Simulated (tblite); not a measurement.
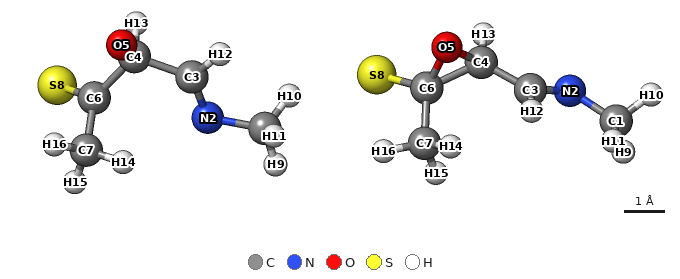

Two geometries of C5H8NOS (charge −1), drawn at one scale. One is the start of a relaxation, the other its converged end. Style: ball-and-stick. Shown face on.

These are results of tblite 0.8.0, GFN2-xTB geometry optimisation, gas phase, not measurements. 

Which geometry has the lower energy?

The right one is the relaxed one. After 129 geometry steps the energy has fallen by 1.620 eV. The largest move after the best rigid fit is that of H12, 1.60 Å. Largest moves by element: H 1.60 Å, N 0.90 Å, S 0.83 Å, O 0.71 Å, C 0.47 Å. Near-neighbour distances that change, for instance: O5–C6 2.330 → 1.407 Å, C3–C4 1.528 → 1.439 Å, C4–O5 1.341 → 1.410 Å, C1–N2 1.468 → 1.430 Å. New bonds form: O5–C6 (2.33 → 1.41 Å). Bond angles that change, for instance: O5–C4–C6 108.3° → 57.2°, C3–C4–O5 105.3° → 119.0°, C3–C4–H13 103.5° → 115.7°. Groups turn about C1–N2 by about 55°.
